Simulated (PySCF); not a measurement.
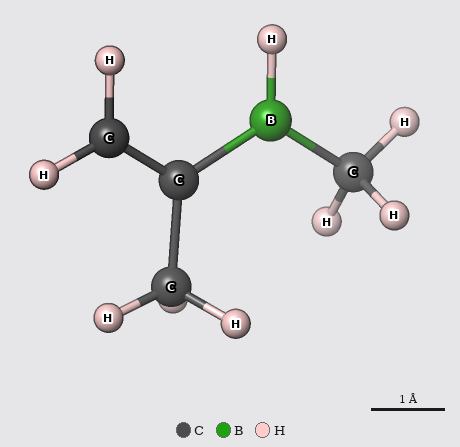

Starting structure of C$_{4}$H$_{9}$B. A ball-and-stick model, seen at a tilt.

The start comes from GFN2-xTB. Its atoms were then displaced at random by about 0.01 Å.

Computed with PBE0-D3(BJ)/def2-SVP geometry optimisation, gas phase in PySCF.

```xyz
14

C    -1.6208    1.2204    0.1952
C    -0.6674    0.3352    0.2693
C    -1.0378   -1.1127    0.4499
B     0.8636    0.7754    0.1719
C     1.9860   -0.2921    0.2692
H    -2.6911    0.9854    0.2531
H    -1.4196    2.2912    0.0550
H    -0.6490   -1.6883   -0.3958
H    -2.0945   -1.2450    0.5713
H    -0.5367   -1.5060    1.3611
H     1.0672    1.9107    0.0629
H     2.9693    0.0976   -0.0056
H     1.7651   -1.1757   -0.3094
H     2.0584   -0.6113    1.3242
```

> Where does the relaxation end?

H14 moves most after the best rigid fit: 0.62 Å. By element the largest moves are H 0.62 Å, B 0.10 Å, C 0.10 Å. Among the contacts that change: B4–H11 1.159 → 1.216 Å, C1–C2 1.303 → 1.348 Å, C2–B4 1.596 → 1.558 Å, C3–H9 1.072 → 1.101 Å. Among the angles between lasting bonds that change: C5–B4–H11 123.6° → 118.5°, C2–B4–C5 120.0° → 124.5°, H8–C3–H9 111.9° → 107.9°. Among other motions, groups turn about B4–C5 by about 30°. After 17 geometry steps the energy has fallen by 0.198 eV.

The structure at the end:

```xyz
14

C    -1.6127    1.2669    0.2160
C    -0.6874    0.2883    0.2808
C    -1.0876   -1.1580    0.3743
B     0.8100    0.7178    0.2414
C     2.0171   -0.2742    0.3091
H    -2.6908    1.0603    0.2275
H    -1.3134    2.3171    0.1475
H    -0.7135   -1.7280   -0.4924
H    -2.1793   -1.2902    0.4201
H    -0.6491   -1.6353    1.2660
H     1.0407    1.9103    0.1861
H     2.8156    0.0018   -0.3989
H     1.7696   -1.3384    0.1833
H     2.4735   -0.1535    1.3113
```

After the run, drawn alike:

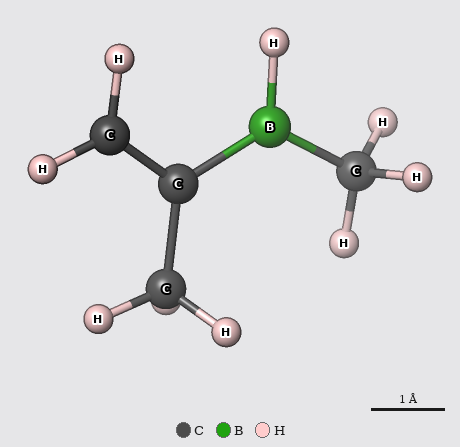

Timing: the PBE0-D3(BJ)/def2-SVP geometry optimisation behind this (14 atoms in its input) needed 66 s on one thread of Arm Neoverse V2, with a peak memory of 0.48 GiB. The host was shared with other jobs.
